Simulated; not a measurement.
# Dielectric response of AlAs (110) films, part 6 of 7

How well do thin zincblende AlAs (110) films screen a perpendicular field?

Plane-wave DFT, PBE, built-in PAW (the session's first sound run).

So far, equivalent conductor thickness p/(ε₀AE) (Å): step 6 (response with the atoms held, 10 atoms, units 5) 9.96; step 22 (16 atoms, units 8, ions relaxed) 15.7; step 27 (18 atoms, units 9) 17.3; step 32 (24 atoms, units 12) 22.8; step 35 (24 atoms, units 12, ions relaxed) 23.2.

### Step 37. Side by side

Times are for 16 threads of Arm Neoverse V2, shared host. The series side by side:

| no. | units | gap by band count (eV) | ionisation energy, upper face (eV) | electron affinity, upper face (eV) | time | memory (GiB) |
| --- | --- | --- | --- | --- | --- | --- |
| 1 | 5 | 0.7261 | 5.224 | 4.498 | 27 s | 2.6 |
| 2 | 6 | 0.9606 | 5.228 | 4.268 | 35 s | 3.3 |
| 3 | 8 | 0.9332 | 5.217 | 4.284 | 55 s | 4.7 |
| 4 | 9 | 0.8809 | 5.213 | 4.332 | 70 s | 5.5 |
| 5 | 12 | 0.9245 | 5.213 | 4.288 | 1.9 min | 8.3 |
| 6 | 16 | 0.9231 | 5.211 | 4.288 | 3.9 min | 13 |

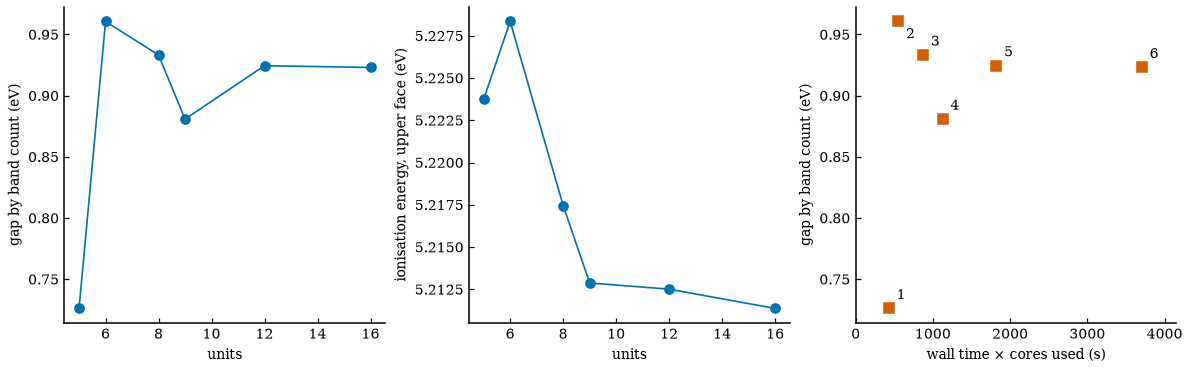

The series as plots; the last panel sets the first result against cost, with the runs numbered as in the table.

The valence density, planar mean (5) oscillates, so the rows of the table below give means over windows of 2.17 Å about each position, cut where the curve ends. Its maxima inside the range that stand out by 2 % of the span (Å: e/Å³): 8.7: 0.813, 11.0: 0.838, 13.0: 0.831, 15.0: 0.838, 17.3: 0.813. Its minima: 9.7: 0.158, 12.0: 0.166, 14.0: 0.166, 16.3: 0.158.

The runs together. Table of valence density, planar mean by z; means over each step:

| z (Å) | 5 (e/Å³) | 6 (e/Å³) | 8 (e/Å³) | 9 (e/Å³) | 12 (e/Å³) | 16 (e/Å³) |
| --- | --- | --- | --- | --- | --- | --- |
| 3.25 | 9.6e-7 | 1.1e-6 | 1.2e-6 | 1.2e-6 | 1.5e-6 | 1.8e-6 |
| 5.42 | 4.0e-4 | 4.4e-4 | 4.9e-4 | 5.1e-4 | 6.0e-4 | 7.5e-4 |
| 7.59 | 0.163 | 0.175 | 0.187 | 0.193 | 0.213 | 0.237 |
| 9.77 | 0.342 | 0.329 | 0.332 | 0.335 | 0.336 | 0.341 |
| 11.93 | 0.416 | 0.441 | 0.434 | 0.431 | 0.429 | 0.423 |
| 14.11 | 0.415 | 0.381 | 0.391 | 0.396 | 0.391 | 0.387 |
| 16.27 | 0.343 | 0.425 | 0.411 | 0.400 | 0.400 | 0.393 |
| 18.45 | 0.150 | 0.340 | 0.381 | 0.390 | 0.383 | 0.381 |
| 20.62 | 3.6e-4 | 0.106 | 0.392 | 0.380 | 0.382 | 0.379 |
| 22.79 | 8.8e-7 | 2.5e-4 | 0.357 | 0.384 | 0.378 | 0.378 |
| 24.95 | 0 | 0 | 0.0461 | 0.370 | 0.395 | 0.395 |

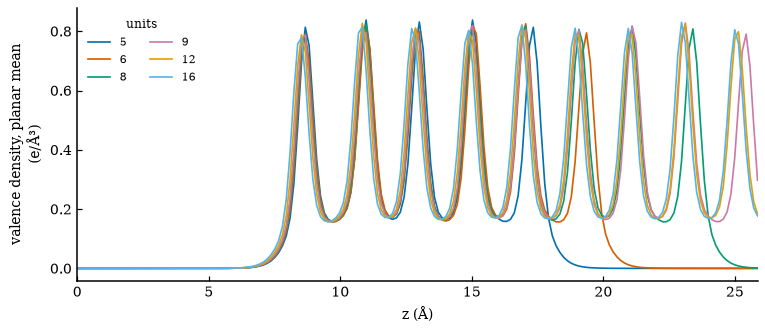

Valence density, planar mean against z.

### Step 38. Single point on the relaxed film, 32 atoms, units 16

The next thickness, treated alike, so that differences show the interior and the faces cancel.

The input, input.yaml:

```yaml
crystal:
  lattice:
    - [4.00222438, 0.0, 0.0]
    - [0.0, 5.66, 0.0]
    - [0.0, 0.0, 48.0166828614]
  atoms:
    - { symbol: Al, position: [0.5, 0.5690673176, 0.1915696279] }
    - { symbol: As, position: [0.0, 0.7759794634, 0.1762416006] }
    - { symbol: Al, position: [0.0, -0.0136442602, 0.2216395269] }
    - { symbol: As, position: [0.5, 0.2410315558, 0.2244355869] }
    - { symbol: Al, position: [0.5, 0.4923076619, 0.2669171002] }
    - { symbol: As, position: [0.0, 0.7477055636, 0.2655951232] }
    - { symbol: Al, position: [0.0, -0.0085488717, 0.3084369058] }
    - { symbol: As, position: [0.5, 0.2444920178, 0.3091473918] }
    - { symbol: Al, position: [0.5, 0.4927438703, 0.3514814768] }
    - { symbol: As, position: [0.0, 0.7456050379, 0.3511361972] }
    - { symbol: Al, position: [0.0, -0.0076291684, 0.3936885818] }
    - { symbol: As, position: [0.5, 0.2452198378, 0.3938811896] }
    - { symbol: Al, position: [0.5, 0.4924960152, 0.4363343442] }
    - { symbol: As, position: [0.0, 0.745391466, 0.4362134189] }
    - { symbol: Al, position: [0.0, -0.0075476065, 0.4787111921] }
    - { symbol: As, position: [0.5, 0.2453300825, 0.478802604] }
    - { symbol: Al, position: [0.5, 0.4924523917, 0.5212888078] }
    - { symbol: As, position: [0.0, 0.7453300822, 0.5211973985] }
    - { symbol: Al, position: [0.0, -0.007503988, 0.5636656558] }
    - { symbol: As, position: [0.5, 0.2453914652, 0.5637865833] }
    - { symbol: Al, position: [0.5, 0.4923708267, 0.6063114181] }
    - { symbol: As, position: [0.0, 0.745219837, 0.606118812] }
    - { symbol: Al, position: [0.0, -0.0072561321, 0.6485185234] }
    - { symbol: As, position: [0.5, 0.2456050385, 0.6488638036] }
    - { symbol: Al, position: [0.5, 0.4914511275, 0.691563094] }
    - { symbol: As, position: [0.0, 0.7444920196, 0.6908526081] }
    - { symbol: Al, position: [0.0, -0.007692334, 0.7330828995] }
    - { symbol: As, position: [0.5, 0.2477055681, 0.7344048758] }
    - { symbol: Al, position: [0.5, 0.4863557479, 0.7783604724] }
    - { symbol: As, position: [0.0, 0.7410315628, 0.7755644114] }
    - { symbol: Al, position: [0.0, 0.0690673296, 0.8084303704] }
    - { symbol: As, position: [0.5, 0.2759794745, 0.823758398] }
kpoints:
  mp_grid: { grid: [8, 6, 1] }
hamiltonian:
  xc: pbe
scf:
  occupations: { method: fixed }
  convergence: { dr2_threshold: 1.0e-09 }
efield:
  axis: 3
  dipole_correction: true
  ramp_position: 0.97
  ramp_width: 0.06
output:
  eigenvalues: true
  dos: { projected: true, e_range: [-7, 7] }
  write_potential: true
  write_density: true
  volumetric_format: npy
checkpoint:
  write: end16.run
  compress: false
  write_wavefunctions: false
```

Command:

```console
$ dft run input.yaml --threads 16 --pin off --max-ram 32768MiB --backend cpu --events-out ev --progress --plain --runs-dir out
```

Numbers of over 12 decimals in the logs are rounded to 6 here.

Output:

```text
[...]
Crystal: 32 atoms, lattice volume = 1087.702 Å³
Basis set: ecut = 420 eV, 21403 PW (Γ)
Bands: 176, of which v1, the nominal top of the filled ones, is band 144 counted from 1 (143 counted from 0)
Symmetry: 2 space group operations
k-points: 20 of 48 (time reversal used)
[...]
k-point 0: bands = [... 140 lower, 2.4733, 2.5084, 2.5526, 2.5691, 4.0031, 4.1768, 4.3774, 4.3877, ... 28 higher]
  k-point 1: bands = [... 140 lower, 2.3103, 2.3190, 2.3404, 2.3416, 4.1395, 4.3011, 4.5144, 4.7322, ... 28 higher]
  k-point 2: bands = [... 140 lower, 1.9412, 1.9497, 2.0644, 2.0763, 4.4778, 4.5629, 4.7758, 4.9046, ... 28 higher]
  k-point 19: bands = [... 140 lower, 1.6721, 1.6721, 1.9501, 1.9501, 4.2980, 4.2980, 4.7740, 4.7740, ... 28 higher]
[key lines of the parts left out:]
SCF converged after 11 iterations
Free energy (F): -86311.745929 eV
Fermi energy:    2.569105 eV
Dipole field:    D = 0.000008 V/Å  (p = 0.000049 e·Å, saw-weighted, corrected)
Work function:   Φ+ = 5.2112 eV   Φ− = 5.2116 eV
```

The job ended after 59 s (16 threads of Arm Neoverse V2, shared host; peak memory 13 GiB).

Running mean over 2.001 Å of the planar mean; the ramp of the sawtooth is left out. The electron's electrostatic potential energy less the highest filled level by z:

| z (Å) | electron's electrostatic potential energy less the highest filled level (eV) |
| --- | --- |
| 5.0 | 5.21 |
| 7.5 | 3.02 |
| 10.0 | -1.87 |
| 12.5 | -1.13 |
| 15.0 | -1.23 |
| 17.5 | -1.19 |
| 20.0 | -1.19 |
| 22.5 | -1.20 |
| 25.0 | -1.24 |
| 27.5 | -1.20 |
| 30.0 | -1.20 |
| 32.5 | -1.18 |
| 35.0 | -1.18 |
| 37.5 | -1.88 |
| 40.0 | 1.39 |
| 42.5 | 5.19 |

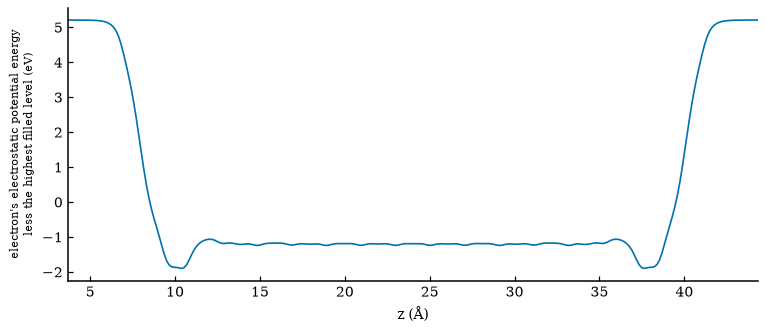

Electron's electrostatic potential energy less the highest filled level, plotted against z.

The gap is 0.92 eV, with the valence edge 5.21 eV and the conduction edge 4.29 eV under the upper vacuum level.

### Step 39. Single point, 32 atoms, units 16, field 0.05 V/Å

Edit input.yaml of step 38 so:

```diff
@@ -44,3 +44,3 @@
   occupations: { method: fixed }
-  convergence: { dr2_threshold: 1.0e-09 }
+  convergence: { dr2_threshold: 1.0e-10 }
 efield:
@@ -50,5 +50,4 @@
   ramp_width: 0.06
+  amplitude: 0.05
 output:
-  eigenvalues: true
-  dos: { projected: true, e_range: [-7, 7] }
   write_potential: true
@@ -56,5 +55 @@
   volumetric_format: npy
-checkpoint:
-  write: end16.run
-  compress: false
-  write_wavefunctions: false
```

Output:

```text
[...]
Crystal: 32 atoms, lattice volume = 1087.702 Å³
Basis set: ecut = 420 eV, 21403 PW (Γ)
Bands: 176, of which v1, the nominal top of the filled ones, is band 144 counted from 1 (143 counted from 0)
Symmetry: 2 space group operations
k-points: 20 of 48 (time reversal used)
[...]
k-point 0: bands = [... 140 lower, 2.4810, 2.4967, 2.5425, 2.6057, 3.9927, 4.1784, 4.3556, 4.4005, ... 28 higher]
  k-point 1: bands = [... 140 lower, 2.2970, 2.3321, 2.3337, 2.3954, 4.1275, 4.3050, 4.5154, 4.7257, ... 28 higher]
  k-point 2: bands = [... 140 lower, 1.9585, 2.0069, 2.0113, 2.1326, 4.4499, 4.5843, 4.7760, 4.8637, ... 28 higher]
  k-point 19: bands = [... 140 lower, 1.6664, 1.6996, 1.8818, 2.0191, 4.2338, 4.3598, 4.7609, 4.7848, ... 28 higher]
[key lines of the parts left out:]
SCF converged after 15 iterations
Free energy (F): -86311.750632 eV
Fermi energy:    2.605723 eV
Dipole field:    D = 0.031297 V/Å  (p = 0.188126 e·Å, saw-weighted, corrected)
```

The job ended after 60 s (16 threads; peak memory 13 GiB; 16 min of CPU time).

The dipole is 0.188 e·Å, and the gap on the mesh 0.817 eV.

### Step 40. Atoms held, 32 atoms, units 16, field -0.05 V/Å

Edit input.yaml of step 39 so:

```diff
@@ -50,3 +50,3 @@
   ramp_width: 0.06
-  amplitude: 0.05
+  amplitude: -0.05
 output:
```

Output:

```text
[...]
Crystal: 32 atoms, lattice volume = 1087.702 Å³
Basis set: ecut = 420 eV, 21403 PW (Γ)
Bands: 176, of which v1, the nominal top of the filled ones, is band 144 counted from 1 (143 counted from 0)
Symmetry: 2 space group operations
k-points: 20 of 48 (time reversal used)
[...]
k-point 0: bands = [... 140 lower, 2.4810, 2.4967, 2.5425, 2.6057, 3.9927, 4.1784, 4.3556, 4.4005, ... 28 higher]
  k-point 1: bands = [... 140 lower, 2.2970, 2.3321, 2.3337, 2.3954, 4.1275, 4.3050, 4.5154, 4.7257, ... 28 higher]
  k-point 2: bands = [... 140 lower, 1.9585, 2.0069, 2.0113, 2.1326, 4.4499, 4.5843, 4.7760, 4.8637, ... 28 higher]
  k-point 19: bands = [... 140 lower, 1.6664, 1.6996, 1.8817, 2.0192, 4.2338, 4.3598, 4.7609, 4.7848, ... 28 higher]
[key lines of the parts left out:]
SCF converged after 16 iterations
Free energy (F): -86311.750632 eV
Fermi energy:    2.605722 eV
Dipole field:    D = -0.031294 V/Å  (p = -0.188109 e·Å, saw-weighted, corrected)
```

Run time: 61 s. Hardware: 16 threads; peak memory 13 GiB.

The dipole is -0.188 e·Å, and the gap on the mesh 0.817 eV.

### Step 41. Response with the atoms held, 32 atoms, units 16

This step: plane-wave DFT, PBE, built-in PAW; response to a field along the normal, atoms held.

Local field over the applied field, running mean. From the potentials at -0.05 and 0.05 V/Å; running mean over 2.001 Å, taken twice. The local field over applied field by z:

| z (Å) | local field over applied field |
| --- | --- |
| 5 | 0.981 |
| 10 | 0.0820 |
| 15 | 0.104 |
| 20 | 0.105 |
| 25 | 0.105 |
| 30 | 0.105 |
| 35 | 0.0971 |
| 40 | 0.339 |

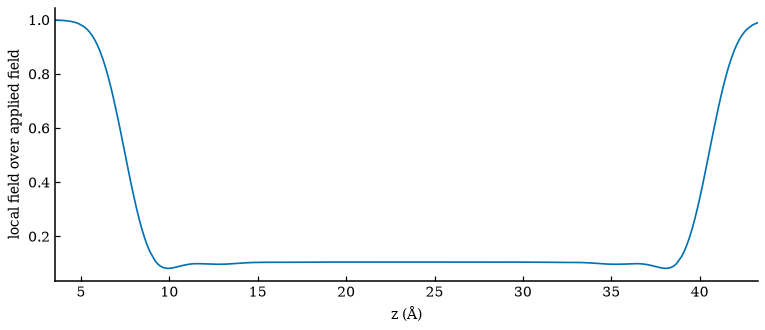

Local field over applied field, plotted against z.

The induced dipole is that of a conductor 30.05 Å thick.

### Step 42. Electronic ε from the series

This step: plane-wave DFT, PBE, built-in PAW; permittivity from the thickness series, atoms held.

Each added layer adds t(1 − 1/ε) to the dipole term, so the slope against thickness gives ε without a choice of where the film ends.

Numbers from this step:

```yaml
slope: 0.8949
intercept_of_the_fit: 2.229 Å
eps_of_the_interior: 9.518
```

Table of equivalent conductor thickness by distance between the outer atoms:

| distance between the outer atoms (Å) | equivalent conductor thickness (Å) |
| --- | --- |
| 8.63 | 9.96 |
| 10.70 | 11.8 |
| 14.78 | 15.5 |
| 16.81 | 17.3 |
| 22.93 | 22.8 |
| 31.09 | 30.1 |

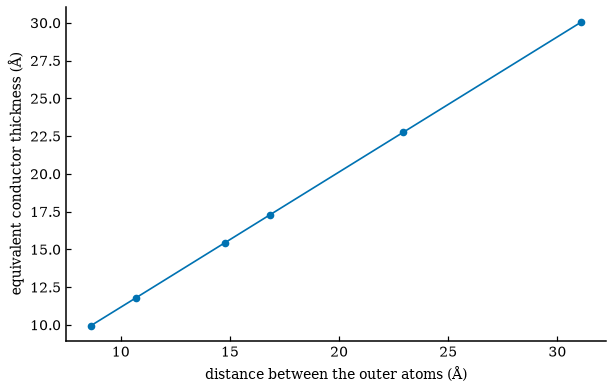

Equivalent conductor thickness, plotted against distance between the outer atoms.

By hand, from the thinnest and the thickest film: slope = (30.054 − 9.956) / (31.092 − 8.632) = 0.895, so ε = 1/(1 − 0.895) = 9.51.

### Step 43. Static ε from the series

This step: plane-wave DFT, PBE, built-in PAW; permittivity from the thickness series, atoms relaxed.

The same fit for the relaxed films. The nearer its slope lies to 1, the more ε hangs on small errors.

This step gave:

| Property | Result |
| --- | --- |
| slope | 0.9134 |
| intercept of the fit | 2.232 Å |
| ε of the interior | 11.55 |

Table of equivalent conductor thickness by distance between the outer atoms:

| distance between the outer atoms (Å) | equivalent conductor thickness (Å) |
| --- | --- |
| 8.63 | 10.1 |
| 14.78 | 15.7 |
| 22.93 | 23.2 |

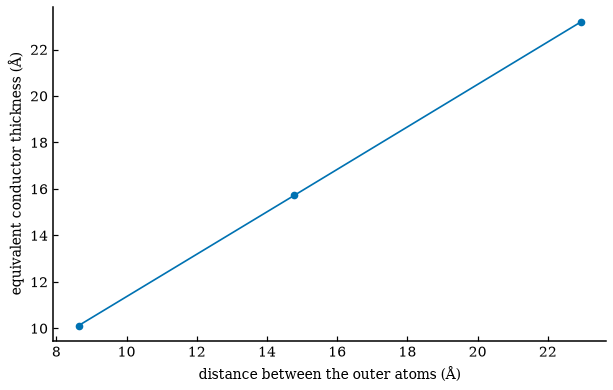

Equivalent conductor thickness, plotted against distance between the outer atoms.

By hand, from the thinnest and the thickest film: slope = (23.181 − 10.119) / (22.933 − 8.632) = 0.913, so ε = 1/(1 − 0.913) = 11.5. One nm of such a film has the capacitance of 3.9/11.5 = 0.34 nm of SiO₂ (its equivalent oxide thickness).

### Step 44. The bulk crystal

This step: plane-wave DFT, PBE, built-in PAW.

System of this step: zincblende AlAs. Symmetry: F-43m, No. 216, cubic system. Conventional cell: a = 5.660 Å, b = 5.660 Å, c = 5.660 Å, α = 90.00°, β = 90.00°, γ = 90.00°. Al has 4 As at 2.45 Å nearest. Nearest to As lie 4 Al at 2.45 Å. Farther neighbours are not listed.

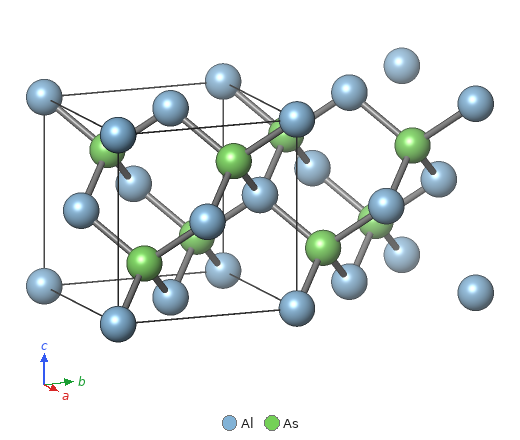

The cell of this step (aluminium light blue, arsenic green). Bonds to atoms that aren't drawn are left out. 1×2×1 conventional cells are drawn. Some periodic images of atoms are drawn too.

Band edges are better read in the bulk than in a thin slab, where confinement and surface states shift them. The bulk run gives them against its mean potential.

The input, input.yaml:

```yaml
crystal:
  lattice:
    - [0.0, 2.83, 2.83]
    - [2.83, 0.0, 2.83]
    - [2.83, 2.83, 0.0]
  atoms:
    - { symbol: Al, position: [0.0, 0.0, 0.0] }
    - { symbol: As, position: [0.25, 0.25, 0.25] }
kpoints:
  mp_grid: { grid: [10, 10, 10] }
  band_path: { path: [VBM, CBM], npoints: 1 }
hamiltonian:
  xc: pbe
scf:
  occupations: { method: fixed }
  convergence: { dr2_threshold: 1.0e-09 }
output:
  eigenvalues: true
checkpoint:
  write: bulk.run
  compress: false
  write_wavefunctions: false
```

Output:

```text
[...]
Crystal: 2 atoms, lattice volume = 45.330 Å³
Basis set: ecut = 420 eV, 893 PW (Γ)
Bands: 13, of which v1, the nominal top of the filled ones, is band 9 counted from 1 (8 counted from 0)
Symmetry: 24 space group operations
[...]
k-points: 47 of 1000 (time reversal used)
[...]
SCF iter   1: F=—  HF=-5394.603525 eV  |F-HF|=—  |Δ(HF+E_count)|=         —  Δρ=1.69e-3  dr2=2.38e-3  ethr=1.77e-3  ⟨swp⟩=4.8  Hψ=3153  notcnv=0  defer=87
[...]
SCF iter   6: F=-5394.602691 eV  HF=-5394.602691 eV  |F-HF|=7.88e-10  |Δ(HF+E_count)|=  4.86e-10  Δρ=6.49e-7  dr2=2.22e-10  ethr=5.56e-12  ⟨swp⟩=4.1  Hψ=2418  notcnv=0
SCF 1 converged in 6 iterations: F = -5394.602691 eV  dr2 = 2.22e-10
[...]
SCF converged after 6 iterations
Free energy (F): -5394.602691 eV
[...]
Internal energy: -5394.602691 eV  (E = F + TS)
E sigma→0 (E₀):  -5394.602691 eV
Fermi energy:    6.370804 eV
[...]
--- Band table (eV; the first three rows and the last of 47) ---
  k-point 0: bands = [... 5 lower, -5.4951, 6.3708, 6.3708, 6.3708, 8.4284, 10.6757, 10.6757, 10.6757]
  k-point 1: bands = [... 5 lower, -5.3968, 5.3403, 6.2639, 6.2639, 9.0657, 10.8670, 10.8670, 10.8790]
  k-point 2: bands = [... 5 lower, -5.1150, 3.7503, 6.0226, 6.0226, 9.1429, 11.2138, 11.2138, 12.0594]
  k-point 46: bands = [... 5 lower, -3.5016, 1.2517, 3.2939, 3.6062, 10.1241, 11.1395, 12.7602, 13.4115]
```

The job ended after 1.1 s (16 threads; peak memory 0.4 GiB; 7.5 s of CPU time).

This step gave:

```
gap on the k-mesh                  : 1.445 eV
gap along the path                 : 1.445 eV
smallest direct gap along the path : 2.058 eV
gap, the smaller of path and mesh  : 1.445 eV
```

The gap is 1.44 eV.

### Step 45. Band edges against the vacuum, levels PBE

This step: plane-wave DFT, PBE, built-in PAW; band edges against the vacuum, bulk levels by PBE.

System of this step: AlAs (110), 16 units. The cell holds 32 atoms: 16 Al and 16 As. Its edges and angles: a = 4.002 Å, b = 5.660 Å, c = 48.017 Å, α = 90.0°, β = 90.0°, γ = 90.0°. It derives from AlAs (zincblende AlAs). Vacuum lies along c.

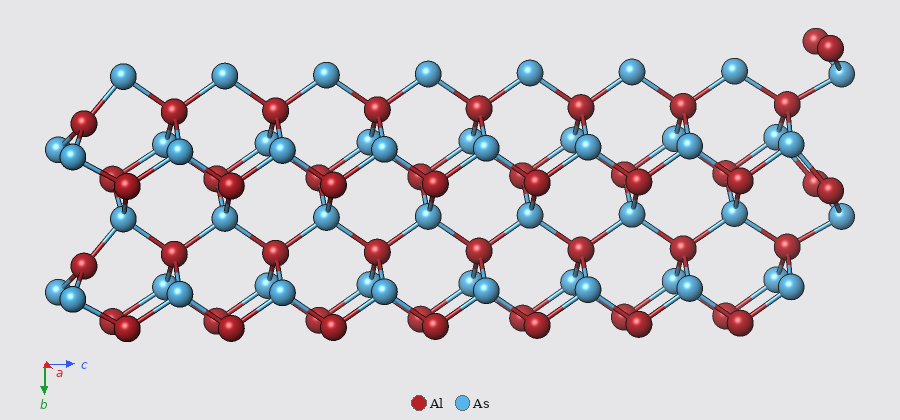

The cell of this step (aluminium red, arsenic blue). 1×2×1 cells are drawn. Some periodic images of atoms are drawn too.

The averaged potential in the middle of the thickest slab ties the bulk's levels to the vacuum level.

The input, align.yaml:

```yaml
surface:
  bulk: { run: bulk.run }
  slab: { run: end16.run, axis: 3 }
  face: plus
  period: 2.00111
```

Command:

```console
$ dft align-bands align.yaml -- --threads 16 --pin off
```

Output:

```text
plus face
ionisation energy 5.159 eV
electron affinity 3.715 eV
  bulk: levels by pbe on the potential of pbe; from 23.01 to 25.01 Å its average varies by 0.0495 eV and climbs by -0.0000; the bulk's density to 1.95 % (its layers are strained against the bulk's: take a thicker slab or side, or run the bulk at their strain)
  vacuum: slopes by 0.0000 eV/Å; line-up 6.4151 eV
  the slab's own level stands -0.052 eV from the bulk's
  of the slab's run: its band edges are its mesh's, and a band can turn off it. A run with kpoints.band_path: { path: [VBM, CBM], npoints: 1 } finds the zone's; the potential's macroscopic average varies by 0.0495 eV from 23.008 to 25.009 Å, more than 0.03 eV: the crystal is too thin there to have an interior, or the window reaches out of it, or the period is not the layers'
```

Run time: 0.06 s. Hardware: 16 threads.

This step gave:

```yaml
ionisation_energy: 5.159 eV
electron_affinity: 3.715 eV
slab_level_shift: -0.05176 eV
```

Check by hand: ionisation energy less affinity, 5.16 − (3.71) = 1.44 eV, is the bulk gap at this level.

The program warns that the averaged potential varies by 0.05 eV in the slab's middle, which these edges carry as an error.

(Continued in part 7 of 7.)

[Logs are printed without paths, hosts, clocks, repeated set-up lines and the standing remarks that a program may print on its own settings, such as how far it seeks lower states.]

[Hosts, paths, dates, database ids (printed as entryN), source tags and the programs' standing remarks are cut or masked in the printed files.]

[Maps of the electrostatic potential energy from the program leave out the sawtooth potential of an applied field or a dipole correction, so their vacuum need not be flat; planar profiles and work functions include it.]
